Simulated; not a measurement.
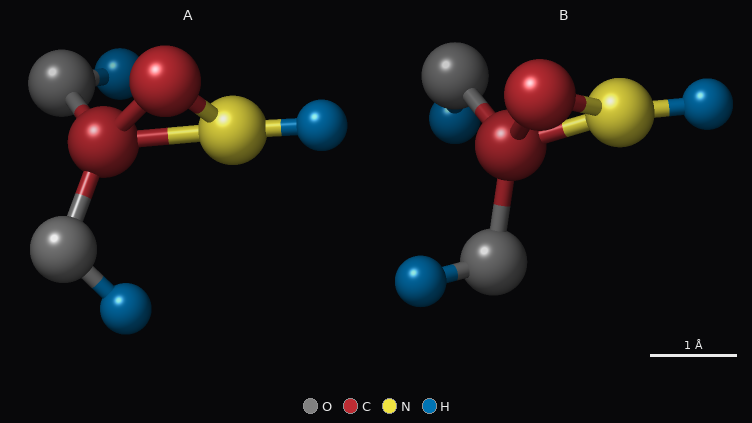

Two geometries of C2H3NO2, drawn at one scale. One is the start of a relaxation, the other its converged end. A ball-and-stick model, seen at a tilt.

All numbers below come from an electronic-structure code, RKS PBE/def2-SVP. Settings: no spin polarisation; force threshold 0.02 eV/Å; at most 50 steps.

Q: Which of the two is the end point?

A: Structure B is the relaxed one. The run was meant to prepare an end point of a later path (hydrogen shift) calculation, from a guessed geometry; whether the relaxed structure still is that end point isn't judged here. Over 26 accepted moves (28 points after the start) the energy falls by 143.1 kJ/mol. Largest force component: 5.9 eV/Å at the start, 0.016 eV/Å at the end. The line search rejected the trial steps at points 14, 24 of the run, counted from 0. The largest move after the best rigid fit is that of an H atom, 1.00 Å. Largest moves by element: H 1.00 Å, O 0.83 Å, C 0.39 Å, N 0.33 Å. Near-neighbour distances that change, for instance: C–C 1.365 → 1.543 Å, C–N 1.515 → 1.409 Å, C–N 1.250 → 1.316 Å, H–O 1.018 → 0.978 Å. Bond angles that change, for instance: C–N–H 178.1° → 149.8°, C–N–H 122.7° → 141.3°, C–C–N 70.7° → 58.4°. Among other motions, torsion angles change about C–O by about 160°, C–O by about 85°. The run took 63 s on 2 threads of Arm Neoverse N1, on a shared host, peak memory 0.15 GiB.
